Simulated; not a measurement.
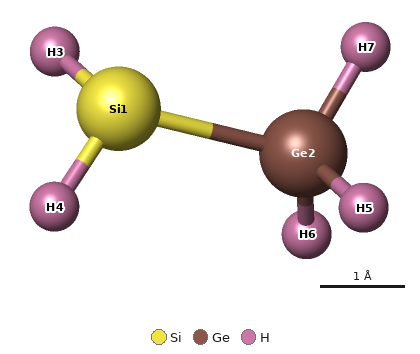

**Figure 1.** The input geometry (ball-and-stick view, seen at a tilt; atoms are numbered from 1 in the order of the input). Sticks mark near contacts. Bond lengths as drawn: Ge–H 1.54 Å, Ge–Si 2.37 Å and H–Si 1.49 Å.

**GeSiH5: single-point calculation**

System: GeSiH5, multiplicity 2, SMILES [SiH2][GeH3].
Method: PBE0/def2-TZVP, UKS, dispersion D4.

The geometry was optimised with wB97X-V/def2-SVP.

### What the program printed
```
Functional definition: PBE0
  name "PBE0"
  parameter a = 0.25
  parameter kappa = 0.804
  parameter beta = 0.06672455060314922
  exchange = (1 - a)*pbe_x(kappa = kappa, mu = beta*pi^2/3) + a*exact_x
  correlation = pbe_c(beta = beta)
889 factors; their error is unknown
mean field evaluation 1: about -64464.6625 eV, gradient 1.2e1 eV
mean field evaluation 2: about -64465.0052 eV, gradient 1.0e1 eV
mean field evaluation 4: about -64465.1604 eV, gradient 3.7e-1 eV
mean field evaluation 8: about -64465.4652 eV, gradient 8.3e-3 eV
mean field -64465.46521158 eV, -2369.0621502639 hartree, gradient 2.5e-5 eV, S^2 0.754281; 0 other end points of the search recorded, 0 dependent functions left out
reference -64465.46524338 eV, -2369.0621514324 hartree; 26, 25 occupied and 89, 90 virtual orbitals, 889 factors
Total energy: -64465.56856197 eV, -2369.0659483205 hartree
```

This output came from the following input.

### The input
```yaml
crystal:
  periodic: [false, false, false]
  atoms:
    - {symbol: Si, position_ang: [-0.093899, -1.424862, -0.164961]}
    - {symbol: Ge, position_ang: [0.289760, 0.916800, -0.098482]}
    - {symbol: H, position_ang: [0.176653, -2.104663, 1.138381]}
    - {symbol: H, position_ang: [-1.462217, -1.784482, -0.647070]}
    - {symbol: H, position_ang: [0.038185, 1.518764, -1.489585]}
    - {symbol: H, position_ang: [-0.634805, 1.620495, 0.912474]}
    - {symbol: H, position_ang: [1.747323, 1.190049, 0.303542]}
basis:
  gaussian: {orbitals: def2-TZVP}
magnetization: {spin_polarized: true, initial_magnetization: 1}
hamiltonian: {xc: pbe0, dispersion: d4}
```

Command:
```bash
dft run molecule.yaml --threads 1 --pin off --max-ram 3480MiB --events-out events.jsonl --progress --plain --runs-dir runs
```

### Key numbers

- outcome: converged
- total energy: −2369.065948 hartree
- SCF energy: −2369.062151 hartree
- dispersion energy: −0.003797 hartree
- basis functions: 115
- ⟨S²⟩: 0.754
- SCF solution under orbital rotations: stable
- hardware: 1 thread of Arm Neoverse V2, 24 GiB of memory available, shared host
- wall time: 4.2 s
- peak memory: 0.26 GiB
